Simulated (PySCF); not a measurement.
```xyz
2

Sn    0.0000    0.0000   -0.2056
N     0.0000    0.0000    1.7604
```

⟨S²⟩ = 0.87, above the pure value of 0.75; core potentials replace the inner electrons of Sn.

All numbers below come from PySCF, PBE0/cc-pVTZ(-PP), non-relativistic Hamiltonian with scalar-relativistic core potentials where named, at a bond length of 1.966 Å.

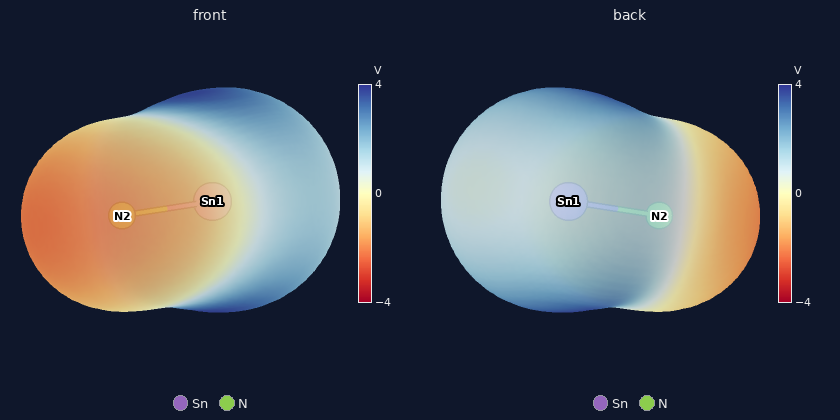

SnN (doublet). The electrostatic potential painted on the density surface at 0.004 e/bohr³, seen from the front and from behind; the colour scale runs from red (negative) to blue (positive).

Q: Describe the electrostatic potential map.

A: The most negative region (about −2.3 V, or −53 kcal/mol for a unit charge) lies over N2, the most positive (about +3.8 V, or +88 kcal/mol for a unit charge) over Sn1. N2 is a likely acceptor of a hydrogen bond.
